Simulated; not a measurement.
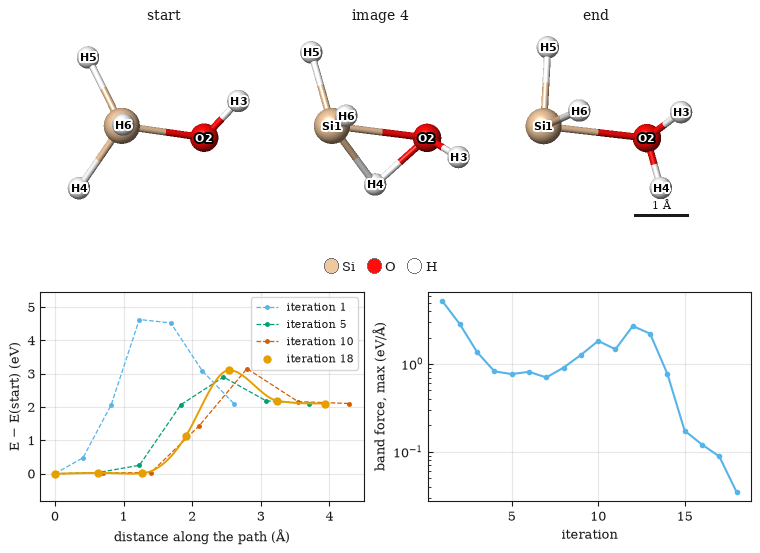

A nudged-elastic-band calculation for SiH$_{4}$O. Images are numbered from 0 (start) to 6 (end). The plot follows the band through its iterations. Style: ball-and-stick. Shown from a free direction.

Computed with RKS PBE0/cc-pVDZ. Settings: 5 movable images; climbing image; force threshold 0.05 eV/Å; iteration limit 60; starting path through a guess of the saddle point.

**How did the profile develop, and is the result final?**

The run is converged, with reservations. The band converged in 18 iterations. The largest component of the band force went from 5.2 to 0.035 eV/Å. The climbing image converged on the top of the path. Its vibrational analysis gives one imaginary mode (1464i cm⁻¹), as a transition state must have. The first iteration put the highest image at 4.63 eV. The highest point, image 4, lies 3.11 eV above the start and 1.00 eV above the end; the end is at +2.11 eV relative to the start.

Cost: 37 s on 1 thread of AMD EPYC 9R45 96-Core Processor (Zen 5) (shared host), peak memory 0.12 GiB.
